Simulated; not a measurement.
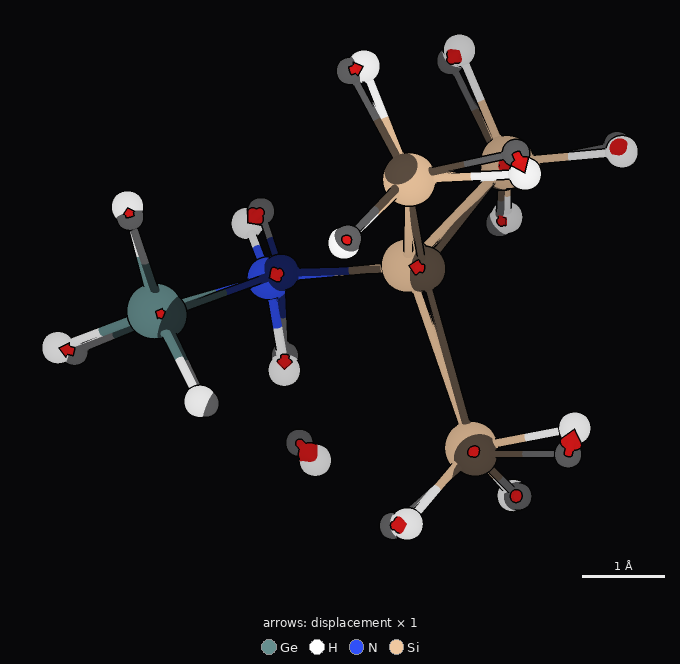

This is a constrained relaxation of GeSi$_{4}$NH$_{15}$. The starting structure is drawn faded, the final one solid; red arrows show the displacements, at their true length. The two geometries are superimposed by the best rigid fit.

The picture is a ball-and-stick view, seen at a tilt.

The reaction that was planned forms Ge1–N4, H2–H3 and breaks Ge1–H2, H3–N4 (atoms numbered from 1 in input order).

Computed with RKS PBE0-D4/def2-SVP. (held fixed: the distance between atoms 1 (Ge) and 4 (N), the distance between atoms 2 (H) and 3 (H), the distance between atoms 1 (Ge) and 2 (H), the distance between atoms 3 (H) and 4 (N), counting from 1; force threshold 0.04 eV/Å; at most 150 steps)

Q: Which element moves most?

A: Hydrogen: up to 0.56 Å, against 0.22 Å for nitrogen.

Q: What did the optimiser do to the structure, and how much energy did it gain?

A: The atom that moves furthest after the best rigid fit is an H atom (0.56 Å). Largest moves by element: H 0.56 Å, N 0.22 Å, Si 0.21 Å, Ge 0.12 Å. Near-neighbour distances that change, for instance: H–Si 1.478 → 1.523 Å, Ge–H 1.486 → 1.529 Å, Ge–H 1.500 → 1.536 Å, H–Si 1.460 → 1.493 Å. Bond angles that change, for instance: N–Si–Si 102.6° → 111.1°, N–Si–Si 99.3° → 107.1°, H–N–H 105.8° → 112.7°. Over 10 accepted moves (11 points after the start) the energy falls by 0.320 eV. Largest force component left free by the constraints: 0.77 eV/Å at the start, 0.016 eV/Å at the end. The line search rejected the trial step at point 5 of the run, counted from 0. The run took about 20 s of wall time on a shared GPU.

Hardware: one NVIDIA H100 GPU, with 4 threads of AMD EPYC 7R13. The host and GPU were shared with other jobs. The program was a development build.
